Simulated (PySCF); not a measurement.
# NMR shielding calculation of C$_{5}$H$_{8}$OSe

C$_{5}$H$_{8}$OSe, computed with GIAO PBE0/pcSseg-1 NMR shielding, non-relativistic, gas phase (PySCF 2.14.0).

The geometry comes from this level: GFN2-xTB, MD frame. Figures and captions count atoms from 1; the log counts them from 0 in places.

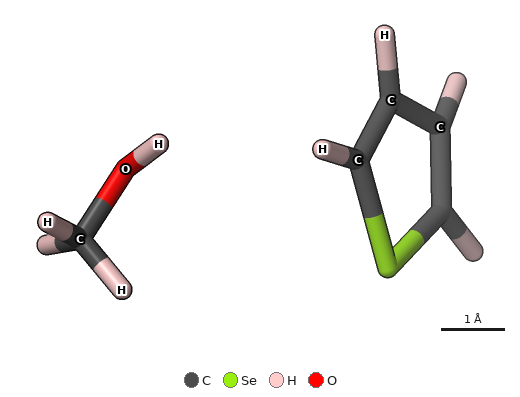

The structure as given in the input (stick view, seen at a tilt).

## Summary

```json
{"quantity": "outcome", "value": "converged"}
{"quantity": "total energy", "value": "−2671.163917 hartree"}
{"quantity": "HOMO", "value": "−6.67 eV"}
{"quantity": "LUMO", "value": "−0.57 eV"}
{"quantity": "dipole moment", "value": "1.76 D"}
{"quantity": "isotropic shielding, C", "value": "34.9 to 133.1 ppm"}
{"quantity": "isotropic shielding, Se", "value": "1126.1 ppm"}
{"quantity": "isotropic shielding, H", "value": "24.1 to 31.9 ppm"}
{"quantity": "isotropic shielding, O", "value": "329.9 ppm"}
{"quantity": "hardware", "value": "1 CPU thread, shared host"}
{"quantity": "wall time", "value": "14 s"}
{"quantity": "peak memory", "value": "0.92 GiB"}
```

## Remarks

Spin–orbit coupling is left out, which matters for the heavy atoms.

## The input
```
{"job": {"kind": "nmr", "xc": "PBE0", "basis": "pcSseg-1", "pop": false}, "charge": 0, "multiplicity": 1, "parts": [{"atoms": "0-8", "charge": 0, "multiplicity": 1}, {"atoms": "9-14", "charge": 0, "multiplicity": 1}]}
C     -0.354335     1.961177     1.528467
C      0.003100     0.574648     1.364254
C      0.570644     0.232262     0.167793
Se     0.778754     1.674431    -1.003328
C     -0.092123     2.652058     0.395762
H     -0.976329     2.243191     2.368206
H      0.000415    -0.182744     2.159652
H      0.903716    -0.737104    -0.077277
H     -0.209389     3.687364     0.177910
C      0.090323    -3.378405    -3.448055
O     -0.138377    -3.150871    -2.049985
H      0.856799    -2.708390    -3.833556
H     -0.938235    -3.142236    -3.686085
H      0.394777    -4.333900    -3.581343
H      0.643702    -3.410906    -1.528343
```

The first line tells a small driver script what to run in PySCF; the rest is the geometry in Å.

Run as:
```bash
OMP_NUM_THREADS=1 python <driver script> task.json out
```

## What the program printed
```
coarse grid: 58192 points
cycle   1  E = -2671.0584452201  dE = -1.328e-01  |g| = 9.580e-01  |ddm| = 3.615e+00
cycle   2  E = -2670.9505261267  dE =  1.079e-01  |g| = 1.096e+00  |ddm| = 1.330e+00
cycle   3  E = -2671.1530174441  dE = -2.025e-01  |g| = 2.077e-01  |ddm| = 1.003e+00
cycle   4  E = -2671.1623158198  dE = -9.298e-03  |g| = 7.266e-02  |ddm| = 2.677e-01
cycle   5  E = -2671.1637857977  dE = -1.470e-03  |g| = 2.475e-02  |ddm| = 9.350e-02
cycle   6  E = -2671.1639055320  dE = -1.197e-04  |g| = 4.267e-03  |ddm| = 1.854e-02
cycle   7  E = -2671.1639087571  dE = -3.225e-06  |g| = 2.028e-03  |ddm| = 4.609e-03
final grid: 123304 points
cycle   8  E = -2671.1639127801  dE =  2.763e-06  |g| = 3.736e-03  |ddm| = 5.023e-03
cycle   9  E = -2671.1639012763  dE =  1.150e-05  |g| = 7.381e-03  |ddm| = 9.858e-03
cycle  10  E = -2671.1639166018  dE = -1.533e-05  |g| = 3.998e-04  |ddm| = 6.673e-03
cycle  11  E = -2671.1639166347  dE = -3.300e-08  |g| = 5.372e-05  |ddm| = 3.389e-04
cycle  12  E = -2671.1639166356  dE = -8.513e-10  |g| = 9.166e-06  |ddm| = 6.026e-05
```

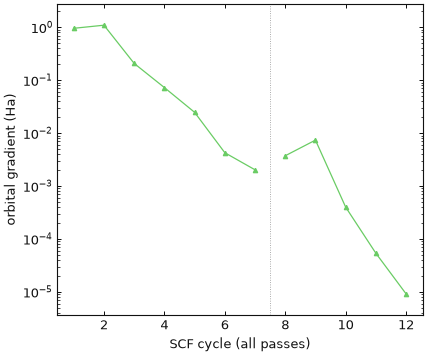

Convergence of the self-consistent field: orbital gradient against the SCF cycle. The dotted line marks the change from a coarse to the final integration grid. The first 7 cycles use a coarse grid, the final grid takes over at cycle 8, and the field converges after 12 cycles in all.

```
converged SCF energy = -2671.1639166356

GIAO shielding tensors (ppm)
atom      isotropic    diamagn.    paramagn.     s11        s22        s33       span
  0 C       56.648     256.021    -199.374    -24.918     40.968    153.892    178.810
  1 C       46.012     254.775    -208.763    -41.254     42.597    136.693    177.947
  2 C       39.440     255.491    -216.051    -60.225     35.688    142.858    203.083
  3 Se    1126.110    2999.203   -1873.093    631.845   1311.945   1434.540    802.695
  4 C       34.935     254.846    -219.911    -51.829     22.390    134.243    186.072
  5 H       24.069      29.570      -5.501     21.272     24.044     26.890      5.618
  6 H       24.161      32.040      -7.879     20.698     23.263     28.522      7.824
  7 H       24.330      34.744     -10.415     21.492     23.803     27.694      6.202
  8 H       24.065      30.302      -6.237     20.927     21.679     29.588      8.662
  9 C      133.138     245.906    -112.768     97.877    118.758    182.779     84.902
 10 O      329.936     400.171     -70.235    282.410    313.645    393.753    111.343
 11 H       27.944      30.265      -2.320     23.362     27.561     32.910      9.548
 12 H       26.871      28.665      -1.793     22.170     24.918     33.527     11.357
 13 H       29.374      28.848       0.526     24.897     28.061     35.162     10.265
 14 H       31.863      35.224      -3.361     23.689     29.382     42.520     18.831
```

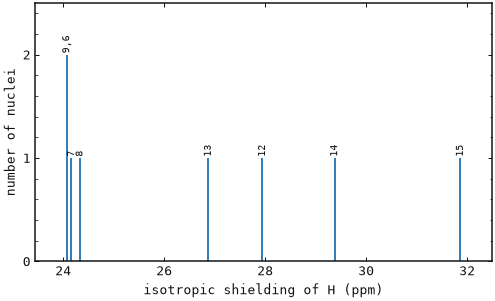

Isotropic shieldings of the hydrogen nuclei in this fixed geometry, labelled by atom number; shielding grows to the right, so chemical shift grows to the left. The least shielded is H9 (24.1 ppm), the most shielded H15 (31.9 ppm).

Hardware used: one thread of AMD EPYC 9R45. The machine was shared with other jobs.
